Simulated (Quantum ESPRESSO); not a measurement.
# Wannier-interpolated electron–phonon scattering in Cu (Fm-3m)

How strongly do phonons scatter the electrons of Cu (Fm-3m), and how dense must the meshes be?

Program: Quantum ESPRESSO 7.5. Level of theory: DFT PBE, scalar-relativistic, plane waves, SG15 1.2 norm-conserving pseudopotentials. Results are calculated unless marked as measured.

## (1) The structure

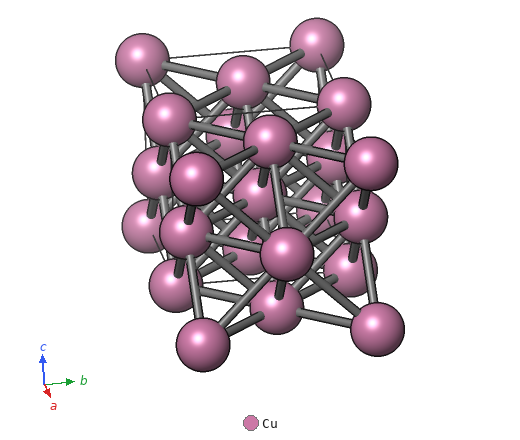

The cell as given, slightly off an axis (copper pink). 2×1×1 cells are drawn. This picture shows the conventional cell, with its axes. Some periodic images of atoms are drawn too.

## (2) Relaxation

The cell is relaxed under the functional used for all that follows.

Input file relax.in:

```
&control
   calculation = 'vc-relax'
   prefix = 'x'
   outdir = './tmp'
   pseudo_dir = './pseudo'
   tprnfor = .true.
   tstress = .true.
   etot_conv_thr = 1.0d-05
   forc_conv_thr = 4.0d-04
/
&system
   ibrav = 0
   nat = 1
   ntyp = 1
   ecutwfc = 75.0
   occupations = 'smearing'
   smearing = 'mv'
   degauss = 0.02
/
&electrons
   conv_thr = 1.0d-11
/
&ions
/
&cell
   press_conv_thr = 0.4
/
ATOMIC_SPECIES
 Cu     63.5460  Cu.upf
CELL_PARAMETERS angstrom
     0.000000000    1.807500000    1.807500000
     1.807500000    0.000000000    1.807500000
     1.807500000    1.807500000    0.000000000
ATOMIC_POSITIONS crystal
 Cu     0.000000000   0.000000000   0.000000000
K_POINTS automatic
 12 12 12 0 0 0
```

Command:

```sh
$ OMP_NUM_THREADS=1 mpirun -n 16 pw.x -nk 16 -in relax.in > relax.out
```

The log of the run:

```text
Program PWSCF v.7.5

     This program is part of the open-source Quantum ESPRESSO suite
     for quantum simulation of materials; please cite
         "P. Giannozzi et al., J. Phys.:Condens. Matter 21 395502 (2009);
         "P. Giannozzi et al., J. Phys.:Condens. Matter 29 465901 (2017);
         "P. Giannozzi et al., J. Chem. Phys. 152 154105 (2020);
     in publications or presentations arising from this work. More details at

     Message from routine setup:
     using ibrav=0 with symmetry is DISCOURAGED, use correct ibrav instead

     G-vector sticks info
     --------------------
     sticks:   dense  smooth     PW     G-vecs:    dense   smooth      PW
     Sum         475     475    163                 6879     6879    1291

     Using Slab Decomposition

     bravais-lattice index     =            0
     lattice parameter (alat)  =       4.8305  a.u.
     unit-cell volume          =      79.7006 (a.u.)^3
     number of atoms/cell      =            1
     number of atomic types    =            1
     number of electrons       =        19.00
     number of Kohn-Sham states=           14
     kinetic-energy cutoff     =      75.0000  Ry
     charge density cutoff     =     300.0000  Ry
     scf convergence threshold =      1.0E-11
     mixing beta               =       0.7000
     number of iterations used =            8  plain     mixing
     energy convergence thresh.=      1.0E-05
     force convergence thresh. =      4.0E-04
     press convergence thresh. =      4.0E-01
     Exchange-correlation= PBE
                           (   1   4   3   4   0   0   0)
     nstep                     =           50

     celldm(1)=   4.830501  celldm(2)=   0.000000  celldm(3)=   0.000000
     celldm(4)=   0.000000  celldm(5)=   0.000000  celldm(6)=   0.000000

     crystal axes: (cart. coord. in units of alat)
               a(1) = (   0.000000   0.707107   0.707107 )
               a(2) = (   0.707107   0.000000   0.707107 )
               a(3) = (   0.707107   0.707107   0.000000 )
[...]
number of Kohn-Sham states=           14
     number of k points=    72  Marzari-Vanderbilt smearing, width (Ry)=  0.0200
     estimated scf accuracy    <       0.00766749 Ry
     estimated scf accuracy    <       0.01031615 Ry
     estimated scf accuracy    <       0.00010965 Ry
     estimated scf accuracy    <       0.00000409 Ry
     estimated scf accuracy    <       0.00000270 Ry
     estimated scf accuracy    <          7.3E-09 Ry
     estimated scf accuracy    <          5.7E-10 Ry
     estimated scf accuracy    <          4.8E-10 Ry
     the Fermi energy is    17.6389 ev
!    total energy              =    -365.20897593 Ry
     estimated scf accuracy    <          6.2E-15 Ry
     convergence has been achieved in  12 iterations
          total   stress  (Ry/bohr**3)                   (kbar)     P=       -2.84
   JOB DONE.
```

The job ended after 5.3 s (16 MPI ranks of Arm Neoverse V2, shared host).

This step gave:

* free energy: -4968.9213 eV
* pressure: -0.284 GPa
* volume per atom: 11.75 Å³/atom

The volume ends at 11.75 Å³ an atom, -0.5 % from the start.

## (3) Ground state

Linear response needs a tightly converged ground state.

Input file scf.in:

```
&control
   calculation = 'scf'
   prefix = 'x'
   outdir = './tmp'
   pseudo_dir = './pseudo'
   tprnfor = .true.
   tstress = .true.
/
&system
   ibrav = 0
   nat = 1
   ntyp = 1
   ecutwfc = 75.0
   occupations = 'smearing'
   smearing = 'mv'
   degauss = 0.02
/
&electrons
   conv_thr = 1.0d-12
/
ATOMIC_SPECIES
 Cu     63.5460  Cu.upf
CELL_PARAMETERS angstrom
     0.000000000    1.804438100    1.804438100
     1.804438100    0.000000000    1.804438100
     1.804438100    1.804438100    0.000000000
ATOMIC_POSITIONS crystal
 Cu     0.000000000   0.000000000   0.000000000
K_POINTS automatic
 12 12 12 0 0 0
```

Command:

```sh
$ OMP_NUM_THREADS=1 mpirun -n 16 pw.x -nk 16 -in scf.in > scf.out
```

The log of the run:

```text
[banner, memory and clock lines left out]
[...]
number of Kohn-Sham states=           14
     number of k points=    72  Marzari-Vanderbilt smearing, width (Ry)=  0.0200
     estimated scf accuracy    <       0.00729650 Ry
     estimated scf accuracy    <       0.00960284 Ry
     estimated scf accuracy    <       0.00010982 Ry
     estimated scf accuracy    <       0.00000385 Ry
     estimated scf accuracy    <       0.00000260 Ry
     estimated scf accuracy    <          6.3E-09 Ry
     estimated scf accuracy    <          4.6E-10 Ry
     estimated scf accuracy    <          4.9E-10 Ry
     estimated scf accuracy    <          8.6E-12 Ry
     estimated scf accuracy    <          1.5E-12 Ry
     the Fermi energy is    17.6389 ev
!    total energy              =    -365.20897593 Ry
     estimated scf accuracy    <          1.1E-13 Ry
     convergence has been achieved in  11 iterations
          total   stress  (Ry/bohr**3)                   (kbar)     P=       -2.84
```

Run time: 2.3 s. Hardware: 16 MPI ranks.

Numbers from this step:

```yaml
fermi_energy: 17.64 eV
```

The Fermi level lies at 17.64 eV and the pressure is -0.28 GPa.

## (4) Phonons on the coarse mesh

ph.x gives the dynamical matrices and the changes of the potential on a coarse q mesh, which EPW interpolates.

Input file ph.in:

```
phonons
&inputph
   prefix = 'x'
   outdir = './tmp'
   tr2_ph = 1.0d-14
   fildyn = 'x.dyn'
   fildvscf = 'dvscf'
   ldisp = .true.
   nq1 = 6
   nq2 = 6
   nq3 = 6
   alpha_mix(1) = 0.5
   amass(1) = 63.546
/
```

Command:

```sh
$ OMP_NUM_THREADS=1 mpirun -n 16 ph.x -nk 16 -in ph.in > ph.out
```

The log of the run:

```text
[banner, memory and clock lines left out]
Program PHONON v.7.5

     ./tmp/x.save/

     IMPORTANT: XC functional enforced from input :
     Exchange-correlation= PBE
                           (   1   4   3   4   0   0   0)
     Any further DFT definition will be discarded
     Please, verify this is what you really want

     G-vector sticks info

     Reading collected, re-writing distributed wavefunctions in ./tmp/

     Dynamical matrices for ( 6, 6, 6)  uniform grid of q-points
     (  16 q-points):
       N         xq(1)         xq(2)         xq(3)
       1   0.000000000   0.000000000   0.000000000
       2   0.117851130   0.117851130  -0.117851130
       3   0.235702260   0.235702260  -0.235702260
       4  -0.353553391  -0.353553391   0.353553391
       5   0.235702260   0.000000000  -0.000000000
       6   0.353553391   0.117851130  -0.117851130
       7  -0.235702260  -0.471404521   0.471404521
       8  -0.117851130  -0.353553391   0.353553391
       9   0.000000000  -0.235702260   0.235702260
      10   0.471404521   0.000000000  -0.000000000
      11  -0.117851130  -0.589255651   0.589255651
      12  -0.000000000  -0.471404521   0.471404521
      13  -0.707106781   0.000000000   0.000000000
      14  -0.235702260  -0.471404521   0.707106781
      15  -0.117851130  -0.353553391   0.589255651
      16  -0.707106781   0.235702260   0.000000000

     Number and degeneracy of irreps per q-point
       N         xq(1)         xq(2)         xq(3)   N irreps
       1   0.000000000   0.000000000   0.000000000       1
        3
       2   0.117851130   0.117851130  -0.117851130       2
        1   2
       3   0.235702260   0.235702260  -0.235702260       2
        1   2
       4  -0.353553391  -0.353553391   0.353553391       2
        1   2
       5   0.235702260   0.000000000  -0.000000000       2
        1   2
       6   0.353553391   0.117851130  -0.117851130       3
     No degeneracy
       7  -0.235702260  -0.471404521   0.471404521       3
     No degeneracy
       8  -0.117851130  -0.353553391   0.353553391       3
     No degeneracy
       9   0.000000000  -0.235702260   0.235702260       3
     No degeneracy
      10   0.471404521   0.000000000  -0.000000000       2
        1   2
      11  -0.117851130  -0.589255651   0.589255651       3
     No degeneracy
      12  -0.000000000  -0.471404521   0.471404521       3
     No degeneracy
      13  -0.707106781   0.000000000   0.000000000       2
        1   2
      14  -0.235702260  -0.471404521   0.707106781       3
     No degeneracy
      15  -0.117851130  -0.353553391   0.589255651       3
     No degeneracy
      16  -0.707106781   0.235702260   0.000000000       3
     No degeneracy

     Saving dvscf to file. Distribute only q points, not irreducible representations.

     Calculation of q =    0.0000000   0.0000000   0.0000000

     phonons

     bravais-lattice index     =            0
     lattice parameter (alat)  =       4.8223  a.u.
     unit-cell volume          =      79.2962 (a.u.)^3
     number of atoms/cell      =            1
     number of atomic types    =            1
     kinetic-energy cut-off    =      75.0000  Ry
     charge density cut-off    =     300.0000  Ry
     convergence threshold     =      1.0E-14
     beta                      =       0.5000
     number of iterations used =            4
     Exchange-correlation= PBE
                           (   1   4   3   4   0   0   0)

     celldm(1)=    4.82232  celldm(2)=    0.00000  celldm(3)=    0.00000
     celldm(4)=    0.00000  celldm(5)=    0.00000  celldm(6)=    0.00000

     crystal axes: (cart. coord. in units of alat)
               a(1) = (  0.0000  0.7071  0.7071 )
               a(2) = (  0.7071  0.0000  0.7071 )
               a(3) = (  0.7071  0.7071  0.0000 )

     reciprocal axes: (cart. coord. in units 2 pi/alat)
               b(1) = ( -0.7071  0.7071  0.7071 )
               b(2) = (  0.7071 -0.7071  0.7071 )
               b(3) = (  0.7071  0.7071 -0.7071 )

     Atoms inside the unit cell:

     Cartesian axes

     site n.  atom      mass           positions (alat units)
        1  Cu     63.5460   tau(    1) = (    0.00000    0.00000    0.00000  )

     Computing dynamical matrix for
                    q = (   0.0000000   0.0000000   0.0000000 )

     49 Sym.Ops. (with q -> -q+G )

     G cutoff =  176.7149  (   6879 G-vectors)     FFT grid: ( 27, 27, 27)

     number of k points=    72  Marzari-Vanderbilt smearing, width (Ry)=  0.0200

     PseudoPot. # 1 for Cu read from file:
     ./pseudo/Cu.upf
     Pseudo is Norm-conserving, Zval = 19.0
     Using radial grid of  602 points,  6 beta functions with:
                l(1) =   0
                l(2) =   0
                l(3) =   1
                l(4) =   1
                l(5) =   2
                l(6) =   2

     Mode symmetry, O_h (m-3m)  point group:

     Atomic displacements:
     There are    1 irreducible representations

     Representation     1      3 modes -  To be done

     Alpha used in Ewald sum =   2.8000

     Representation #   1 modes #   1   2   3

     Self-consistent Calculation

     Pert. #  1: Fermi energy shift (Ry) =     7.8582E-24    -3.7616E-37
     Pert. #  2: Fermi energy shift (Ry) =    -9.3747E-24    -1.2539E-37
     Pert. #  3: Fermi energy shift (Ry) =     1.1305E-23     9.4040E-38

      thresh= 1.000E-02 alpha_mix =  0.500 |ddv_scf|^2 =  5.550E-05

     Pert. #  1: Fermi energy shift (Ry) =    -2.0195E-27     9.7958E-39
     Pert. #  2: Fermi energy shift (Ry) =    -4.8468E-27    -5.8775E-39
     Pert. #  3: Fermi energy shift (Ry) =     4.7121E-27     1.9592E-39

      thresh= 7.450E-04 alpha_mix =  0.500 |ddv_scf|^2 =  3.515E-06

     Pert. #  1: Fermi energy shift (Ry) =    -5.2170E-28     5.8775E-39
     Pert. #  2: Fermi energy shift (Ry) =    -2.2887E-27     1.9592E-39
     Pert. #  3: Fermi energy shift (Ry) =     9.2560E-28    -1.4694E-39

      thresh= 1.875E-04 alpha_mix =  0.500 |ddv_scf|^2 =  3.417E-09

     Pert. #  1: Fermi energy shift (Ry) =    -8.4145E-28    -1.8367E-40
     Pert. #  2: Fermi energy shift (Ry) =    -9.4243E-28    -6.1224E-41
     Pert. #  3: Fermi energy shift (Ry) =     1.8680E-27     4.5918E-41

      thresh= 5.846E-06 alpha_mix =  0.500 |ddv_scf|^2 =  7.595E-11

     Pert. #  1: Fermi energy shift (Ry) =     9.4243E-28     4.7831E-42
     Pert. #  2: Fermi energy shift (Ry) =    -1.1107E-27    -2.8699E-42
     Pert. #  3: Fermi energy shift (Ry) =    -2.9956E-27     9.5662E-43

      thresh= 8.715E-07 alpha_mix =  0.500 |ddv_scf|^2 =  5.318E-12

     Pert. #  1: Fermi energy shift (Ry) =    -5.5536E-28     2.8699E-42
     Pert. #  2: Fermi energy shift (Ry) =    -3.5341E-27     1.3393E-41
[...]
End of self-consistent calculation

     Convergence has been achieved

     Representation #   3 mode #   3

     Self-consistent Calculation

[...]
End of self-consistent calculation

     Convergence has been achieved

     Number of q in the star =   24
     List of q in the star:
[...]
Diagonalizing the dynamical matrix

     q = (   -0.117851130  -0.353553391   0.589255651 )

 **************************************************************************
     freq (    1) =       4.639512 [THz] =     154.757467 [cm-1]
     freq (    2) =       5.774294 [THz] =     192.609704 [cm-1]
     freq (    3) =       6.770450 [THz] =     225.837908 [cm-1]
 **************************************************************************

     Mode symmetry, C_2  (2)    point group:

     freq (   1-   1) =        154.8  [cm-1]   --> B
     freq (   2-   2) =        192.6  [cm-1]   --> A
     freq (   3-   3) =        225.8  [cm-1]   --> B

     Calculation of q =   -0.7071068   0.2357023   0.0000000

     G-vector sticks info

     Title:
     phonons

     bravais-lattice index     =            0
     lattice parameter (alat)  =       4.8223  a.u.
     unit-cell volume          =      79.2962 (a.u.)^3
     number of atoms/cell      =            1
     number of atomic types    =            1
     number of electrons       =        19.00
     number of Kohn-Sham states=           14
     kinetic-energy cutoff     =      75.0000  Ry
     charge density cutoff     =     300.0000  Ry
     Exchange-correlation= PBE
                           (   1   4   3   4   0   0   0)

     celldm(1)=   4.822318  celldm(2)=   0.000000  celldm(3)=   0.000000
     celldm(4)=   0.000000  celldm(5)=   0.000000  celldm(6)=   0.000000

     crystal axes: (cart. coord. in units of alat)
               a(1) = (   0.000000   0.707107   0.707107 )
               a(2) = (   0.707107   0.000000   0.707107 )
               a(3) = (   0.707107   0.707107   0.000000 )

     reciprocal axes: (cart. coord. in units 2 pi/alat)
               b(1) = ( -0.707107  0.707107  0.707107 )
               b(2) = (  0.707107 -0.707107  0.707107 )
               b(3) = (  0.707107  0.707107 -0.707107 )

     PseudoPot. # 1 for Cu read from file:
     ./pseudo/Cu.upf
     Pseudo is Norm-conserving, Zval = 19.0
     Using radial grid of  602 points,  6 beta functions with:
                l(1) =   0
                l(2) =   0
                l(3) =   1
                l(4) =   1
                l(5) =   2
                l(6) =   2

     atomic species   valence    mass     pseudopotential
     Cu               19.00    63.54600     Cu( 1.00)

     48 Sym. Ops., with inversion, found

   Cartesian axes

     site n.     atom                  positions (alat units)
         1        Cu     tau(   1) = (   0.0000000   0.0000000   0.0000000  )

     number of k points=  1020  Marzari-Vanderbilt smearing, width (Ry)=  0.0200

     Number of k-points >= 100: set verbosity='high' to print them.

     Dense  grid:     6879 G-vectors     FFT dimensions: (  27,  27,  27)

     The potential is recalculated from file :
     ./tmp/_ph0/x.q_16/x.save/charge-density

     Starting wfcs are    0 atomic +   14 random wfcs

     Band Structure Calculation
     Davidson diagonalization with overlap

     ethr =  5.26E-11,  avg # of iterations = 14.0

     End of band structure calculation

     Number of k-points >= 100: set verbosity='high' to print the bands.

     the Fermi energy is    17.6389 ev

     Writing config to output data dir ./tmp/_ph0/x.q_16/x.save/ :
     XML data file

     phonons

     bravais-lattice index     =            0
     lattice parameter (alat)  =       4.8223  a.u.
     unit-cell volume          =      79.2962 (a.u.)^3
     number of atoms/cell      =            1
     number of atomic types    =            1
     kinetic-energy cut-off    =      75.0000  Ry
     charge density cut-off    =     300.0000  Ry
     convergence threshold     =      1.0E-14
     beta                      =       0.5000
     number of iterations used =            4
     Exchange-correlation= PBE
                           (   1   4   3   4   0   0   0)

     celldm(1)=    4.82232  celldm(2)=    0.00000  celldm(3)=    0.00000
     celldm(4)=    0.00000  celldm(5)=    0.00000  celldm(6)=    0.00000

     crystal axes: (cart. coord. in units of alat)
               a(1) = (  0.0000  0.7071  0.7071 )
               a(2) = (  0.7071  0.0000  0.7071 )
               a(3) = (  0.7071  0.7071  0.0000 )

     reciprocal axes: (cart. coord. in units 2 pi/alat)
               b(1) = ( -0.7071  0.7071  0.7071 )
               b(2) = (  0.7071 -0.7071  0.7071 )
               b(3) = (  0.7071  0.7071 -0.7071 )

     Atoms inside the unit cell:

     Cartesian axes

     site n.  atom      mass           positions (alat units)
        1  Cu     63.5460   tau(    1) = (    0.00000    0.00000    0.00000  )

     Computing dynamical matrix for
                    q = (  -0.7071068   0.2357023   0.0000000 )

      4 Sym.Ops. (no q -> -q+G )

     G cutoff =  176.7149  (   6879 G-vectors)     FFT grid: ( 27, 27, 27)

     number of k points=  1020  Marzari-Vanderbilt smearing, width (Ry)=  0.0200

     PseudoPot. # 1 for Cu read from file:
     ./pseudo/Cu.upf
     Pseudo is Norm-conserving, Zval = 19.0
     Using radial grid of  602 points,  6 beta functions with:
                l(1) =   0
                l(2) =   0
                l(3) =   1
                l(4) =   1
                l(5) =   2
                l(6) =   2

     Mode symmetry, C_2v (mm2)  point group:

     Atomic displacements:
     There are    3 irreducible representations

     Representation     1      1 modes -  To be done

     Representation     2      1 modes -  To be done

     Representation     3      1 modes -  To be done

     Alpha used in Ewald sum =   2.8000

     Representation #   1 mode #   1

     Self-consistent Calculation

[...]
End of self-consistent calculation

     Convergence has been achieved

     Representation #   2 mode #   2

     Self-consistent Calculation

[...]
End of self-consistent calculation

     Convergence has been achieved

     Representation #   3 mode #   3

     Self-consistent Calculation

      thresh= 1.000E-02 alpha_mix =  0.500 |ddv_scf|^2 =  1.371E-03

      thresh= 3.703E-03 alpha_mix =  0.500 |ddv_scf|^2 =  1.194E-05

      thresh= 3.455E-04 alpha_mix =  0.500 |ddv_scf|^2 =  9.154E-07

      thresh= 9.568E-05 alpha_mix =  0.500 |ddv_scf|^2 =  5.726E-09

      thresh= 7.567E-06 alpha_mix =  0.500 |ddv_scf|^2 =  5.311E-11

      thresh= 7.287E-07 alpha_mix =  0.500 |ddv_scf|^2 =  6.448E-12

      thresh= 2.539E-07 alpha_mix =  0.500 |ddv_scf|^2 =  1.121E-13

      thresh= 3.348E-08 alpha_mix =  0.500 |ddv_scf|^2 =  1.318E-15

     End of self-consistent calculation

     Convergence has been achieved

     Number of q in the star =   12
     List of q in the star:
[...]
5  -0.000000000  -0.235702260  -0.707106781
          6   0.235702260  -0.000000000  -0.707106781
          7  -0.235702260  -0.000000000   0.707106781
          8   0.000000000  -0.707106781  -0.235702260
          9  -0.000000000  -0.707106781   0.235702260
         10   0.235702260   0.707106781  -0.000000000
         11  -0.235702260   0.707106781   0.000000000
         12   0.000000000   0.235702260   0.707106781

     Diagonalizing the dynamical matrix

     q = (   -0.707106781   0.235702260   0.000000000 )

 **************************************************************************
     freq (    1) =       5.139950 [THz] =     171.450261 [cm-1]
     freq (    2) =       5.785072 [THz] =     192.969245 [cm-1]
     freq (    3) =       6.877394 [THz] =     229.405186 [cm-1]
 **************************************************************************

     Mode symmetry, C_2v (mm2)  point group:

     freq (   1-   1) =        171.5  [cm-1]   --> A_1  D_1  S_1
     freq (   2-   2) =        193.0  [cm-1]   --> B_2  D_4  S_4
     freq (   3-   3) =        229.4  [cm-1]   --> B_1  D_3  S_3
```

It took 16 min on 16 MPI ranks.

Numbers from this step:

```yaml
lowest_frequency_off_the_zone_centre: 62.80 cm⁻¹
largest_magnitude_of_the_acoustic_modes_at_the_zone_centre_before_the_sum_rule: 23.55 cm⁻¹
```

(Part 1 of 3 ends here.)

[The logs of pw.x and epw.x are selected lines.]

[Logs are printed without paths, hosts, clocks, repeated set-up lines and the standing remarks that a program may print on its own settings, such as how far it seeks lower states.]

[Hosts, paths, dates, database ids (printed as entryN), source tags and the programs' standing remarks are cut or masked in the printed files.]
